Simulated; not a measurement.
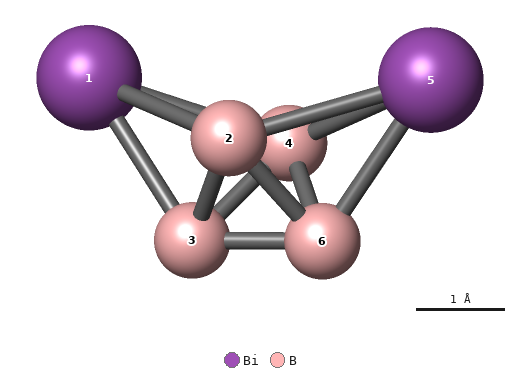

The structure as given in the input (ball-and-stick view, seen at a tilt; atoms are numbered from 1 in the order of the input). Sticks mark near contacts.

## Geometry relaxation of Bi2B4

System: Bi2B4.
Method: RKS r2SCAN-D4/def2-TZVPP.

Figures and captions count atoms from 1; the log counts them from 0 in places.

Input file
```yaml
crystal:
  periodic: [false, false, false]
  atoms:
    - { symbol: Bi, position_ang: [-0.69534854, 1.97536208, 0.14633559] }
    - { symbol: B, position_ang: [-0.8543569, -0.2964675, 0.94990629] }
    - { symbol: B, position_ang: [-2.16074251, 0.25568804, 0.00437073] }
    - { symbol: B, position_ang: [-0.83926641, -0.14674671, -0.99711555] }
    - { symbol: Bi, position_ang: [0.36929155, -2.06068594, -0.15542476] }
    - { symbol: B, position_ang: [-1.75542719, -1.28053997, -0.11353228] }
basis:
  gaussian: { orbitals: def2-TZVPP }
hamiltonian:
  xc: r2scan
  dispersion: d4
relax:
  f_tol: 0.002
  max_steps: 150
```

Launch command:
```bash
dft run input.yaml --threads 4 --pin off --max-ram 10240MiB --backend cpu --events-out ev --progress --plain --runs-dir out
```

Output
```
The last accepted step is kept in [file] (removed where the run ends without a failure and the disk answers)
Engine: dft, aarch64-unknown-linux-gnu
Functional definition: r2SCAN
  parameter k0 = 0.174
  parameter k1 = 0.065
  parameter a1 = 4.9479
  exchange = r2scan_x(k0 = k0, k1 = k1, a1 = a1)
  correlation = r2scan_c
1396 factors; their error is unknown
mean field evaluation 1: about -14350.2210 eV, gradient 1.1e2 eV
mean field evaluation 2: about -13983.9087 eV, gradient 3.0e2 eV
mean field evaluation 4: about -14385.8325 eV, gradient 1.9e1 eV
mean field evaluation 8: about -14386.8614 eV, gradient 4.1e-1 eV
mean field evaluation 16: about -14386.8468 eV, gradient 8.5e-4 eV
mean field evaluation 32: about -14383.2844 eV, gradient 5.5e-4 eV
mean field -14386.84680941 eV, -528.7068684907 hartree, gradient 1.1e-5 eV, S^2 0.000000; 3 other end points of the search recorded, 0 dependent functions left out
the calculation of the forces begins
reference -14386.84682058 eV, -528.7068689012 hartree; 33, 33 occupied and 191, 191 virtual orbitals, 1396 factors
relax step   1: F+E_penalty+E_count = -14386.90752546 eV  Δ(F+E_penalty+E_count) = +0.000e0 eV  max|allowed force component| = 6.117e-1 eV/Å  Δτ_max = 0.0000 Å  (128 SCF iters, accepted)
these checks for a lower state are left out or cut short: starts, cluster_reference, orbital_swaps, neighbouring_geometries, increment
1396 factors; their error is unknown
mean field -14386.86283972 eV, -528.7074575937 hartree, gradient 1.0e-5 eV, S^2 0.000000; 0 other end points of the search recorded, 0 dependent functions left out
the calculation of the forces begins
reference -14386.86285087 eV, -528.7074580034 hartree; 33, 33 occupied and 191, 191 virtual orbitals, 1396 factors
relax step   2: F+E_penalty+E_count = -14386.92380117 eV  Δ(F+E_penalty+E_count) = -1.628e-2 eV  max|allowed force component| = 5.363e-1 eV/Å  Δτ_max = 0.0572 Å  (38 SCF iters, accepted)
these checks for a lower state are left out or cut short: starts, cluster_reference, orbital_swaps, neighbouring_geometries, increment
1396 factors; their error is unknown
mean field -14386.87980639 eV, -528.7080811076 hartree, gradient 2.0e-5 eV, S^2 0.000000; 0 other end points of the search recorded, 0 dependent functions left out
the calculation of the forces begins
reference -14386.87981755 eV, -528.7080815176 hartree; 33, 33 occupied and 191, 191 virtual orbitals, 1396 factors
relax step   3: F+E_penalty+E_count = -14386.94067268 eV  Δ(F+E_penalty+E_count) = -1.687e-2 eV  max|allowed force component| = 1.384e-1 eV/Å  Δτ_max = 0.0259 Å  (38 SCF iters, accepted)
these checks for a lower state are left out or cut short: starts, cluster_reference, orbital_swaps, neighbouring_geometries, increment
1396 factors; their error is unknown
mean field evaluation 64: about -14386.8804 eV, gradient 2.8e-3 eV
mean field -14386.88036364 eV, -528.7081015860 hartree, gradient 2.2e-5 eV, S^2 0.000000; 0 other end points of the search recorded, 0 dependent functions left out
the calculation of the forces begins
reference -14386.88037480 eV, -528.7081019961 hartree; 33, 33 occupied and 191, 191 virtual orbitals, 1396 factors
relax step   4: F+E_penalty+E_count = -14386.94122175 eV  Δ(F+E_penalty+E_count) = -5.491e-4 eV  max|allowed force component| = 1.640e-3 eV/Å  Δτ_max = 0.0050 Å  (40 SCF iters, accepted)
1396 factors; their error is unknown
mean field evaluation 96: about -14383.2407 eV, gradient 8.9e-1 eV
```

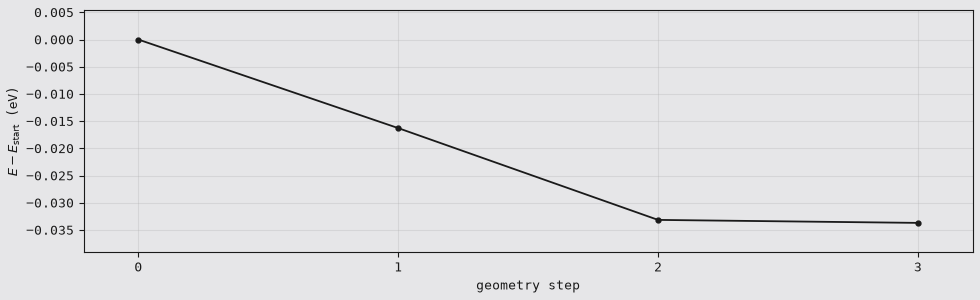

Progress of the relaxation, step by step (the first geometry is step 0 here and step 1 in the log).

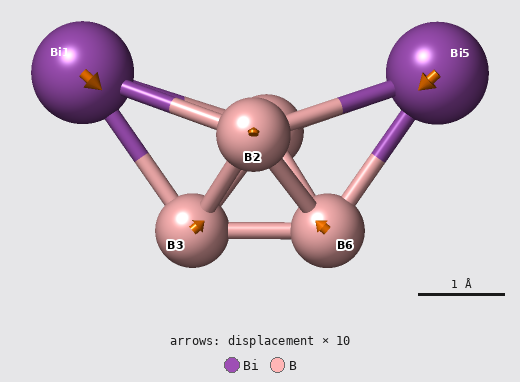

The starting structure with the displacements as orange arrows, magnified 10 times (ball-and-stick view, seen on its broad side). The two geometries are laid on each other by the best rigid fit. The largest moves after the best rigid fit, 0.031 Å, are those of Bi1 and Bi5. Largest moves by element: Bi 0.031 Å, B 0.019 Å. Among the contacts that change: Bi1–B3 2.264 → 2.232 Å, B2–Bi5 2.415 → 2.385 Å, B3–B6 1.593 → 1.565 Å, B2–B6 1.706 → 1.694 Å. After 3 geometry steps the energy has fallen by 0.034 eV. Largest force component: 0.61 eV/Å at the start, 0.0016 eV/Å at the end. (Atoms are counted from 1 in the order of the input.)

```
mean field -14386.88036364 eV, -528.7081015860 hartree, gradient 6.9e-5 eV, S^2 0.000000; 4 other end points of the search recorded, 0 dependent functions left out
the calculation of the forces begins
reference -14386.88037480 eV, -528.7081019961 hartree; 33, 33 occupied and 191, 191 virtual orbitals, 1396 factors
Total energy: -14386.94123290 eV, -528.7103384902 hartree
Atom 0 at    -0.709529     1.947733     0.144551 Å, force     0.000026     0.000460     0.000081 eV/Å
Atom 1 at    -0.845817    -0.294071     0.945978 Å, force    -0.000473     0.000007     0.001361 eV/Å
Atom 2 at    -2.145498     0.245046     0.002311 Å, force    -0.000153     0.001640     0.000285 eV/Å
Atom 3 at    -0.830864    -0.144710    -0.992715 Å, force    -0.000337    -0.000219    -0.001384 eV/Å
Atom 4 at     0.343331    -2.043562    -0.154760 Å, force     0.000252    -0.000387    -0.000073 eV/Å
Atom 5 at    -1.747474    -1.263827    -0.110826 Å, force     0.000684    -0.001500    -0.000271 eV/Å
Dipole moment:     0.374734     0.098067     0.010446 e Å
```

Trajectory as extended XYZ (Å, eV, eV/Å), 4 frames, from step=1 to step=4
```
6
Properties=species:S:1:pos:R:3:forces:R:3 step=1 energy=-14386.90753
Bi   -0.6953    1.9754    0.1463   -0.2426  -0.6117  -0.0481
B    -0.8544   -0.2965    0.9499   -0.0137   0.0087  -0.2694
B    -2.1607    0.2557    0.0044    0.5163  -0.3531  -0.0354
B    -0.8393   -0.1467   -0.9971   -0.0217  -0.0180   0.2684
Bi    0.3693   -2.0607   -0.1554   -0.5130   0.4139   0.0270
B    -1.7554   -1.2805   -0.1135    0.2747   0.5601   0.0575
6
Properties=species:S:1:pos:R:3:forces:R:3 step=2 energy=-14386.92380
Bi   -0.7018    1.9187    0.1421    0.1582   0.5363   0.0431
B    -0.8445   -0.2939    0.9489   -0.1987  -0.0562  -0.0126
B    -2.1485    0.2508    0.0036    0.0358  -0.4608  -0.0429
B    -0.8295   -0.1442   -0.9956   -0.2012  -0.0484   0.0014
Bi    0.3357   -2.0146   -0.1523    0.4024  -0.3896  -0.0274
B    -1.7472   -1.2703   -0.1122   -0.1966   0.4187   0.0384
6
Properties=species:S:1:pos:R:3:forces:R:3 step=3 energy=-14386.94067
Bi   -0.7061    1.9442    0.1441    0.0027   0.0423   0.0038
B    -0.8465   -0.2943    0.9469   -0.0403  -0.0110  -0.0300
B    -2.1478    0.2471    0.0030    0.0628  -0.1236  -0.0136
B    -0.8316   -0.1448   -0.9937   -0.0420  -0.0106   0.0277
Bi    0.3446   -2.0388   -0.1542    0.0233  -0.0355  -0.0031
B    -1.7485   -1.2668   -0.1116   -0.0065   0.1384   0.0152
6
Properties=species:S:1:pos:R:3:forces:R:3 step=4 energy=-14386.94122
Bi   -0.7095    1.9477    0.1446    0.0000   0.0005   0.0001
B    -0.8458   -0.2941    0.9460   -0.0005   0.0000   0.0014
B    -2.1455    0.2450    0.0023   -0.0002   0.0016   0.0003
B    -0.8309   -0.1447   -0.9927   -0.0003  -0.0002  -0.0014
Bi    0.3433   -2.0436   -0.1548    0.0003  -0.0004  -0.0001
B    -1.7475   -1.2638   -0.1108    0.0007  -0.0015  -0.0003
```

Results in brief

```csv
quantity,value
outcome,converged
total energy,−14386.9412 eV
mean-field energy,−14386.8804 eV
SCF solution under orbital rotations,stable
largest force (length of the vector) at the end,0.002 eV/Å
hardware,"4 threads of Arm Neoverse V1, 112 GiB of memory available, shared host"
wall time,61 s (CPU time 4 min)
peak memory,0.66 GiB
```
